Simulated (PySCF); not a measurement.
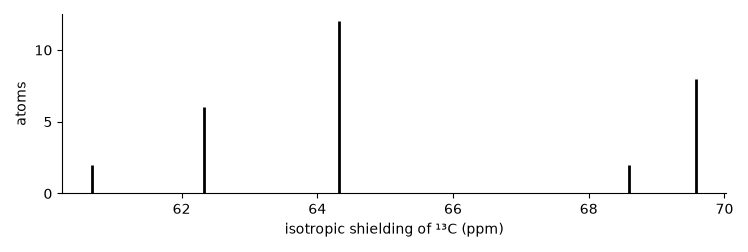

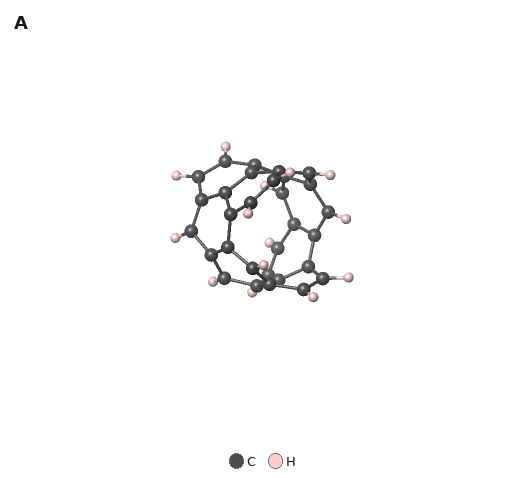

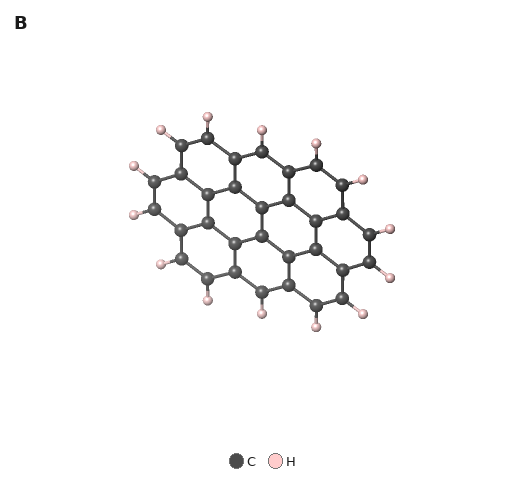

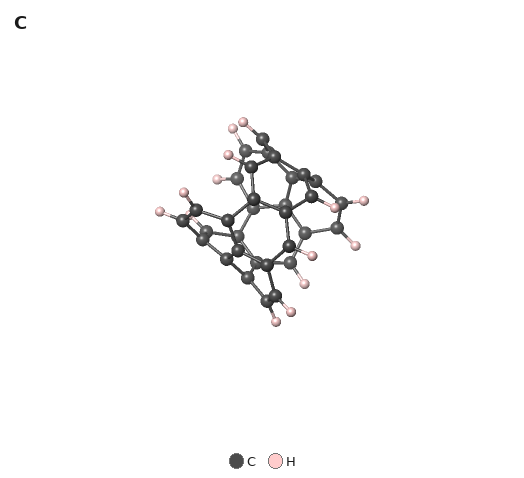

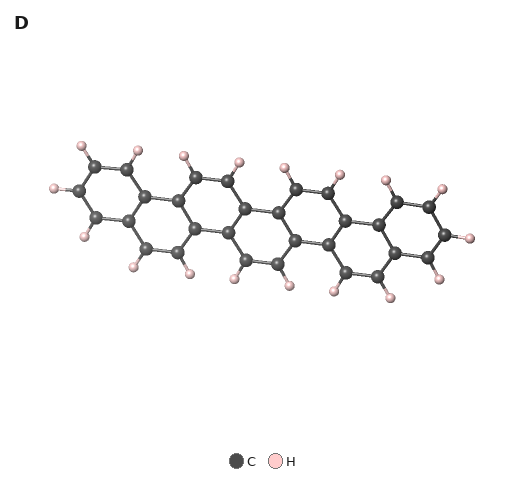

The sticks are computed shieldings of one of the molecules, for one fixed geometry (GFN2-xTB) without averaging over rotations. Low shielding means a high chemical shift. Method: GIAO KT3/pcSseg-1 NMR shielding, non-relativistic, gas phase (PySCF 2.14.0).

### Which molecule gives this pattern?

D, `c1ccc2c(c1)ccc1c2ccc2c1ccc1c3ccc4ccccc4c3ccc12`. Its 30 C atoms give lines at 60.7 (2 atoms), 62.3 (6 atoms), 64.3 (12 atoms), 68.6 (2 atoms), 69.6 (8 atoms) ppm.

Run times: 4 timed runs behind this (KT3/pcSseg-1 NMR shielding; inputs of 44 to 48 atoms) needed 42 to 80 s of wall time each, on 2 threads of Arm Neoverse V1 or Arm Neoverse V2. The hosts were shared, so the times are rough.
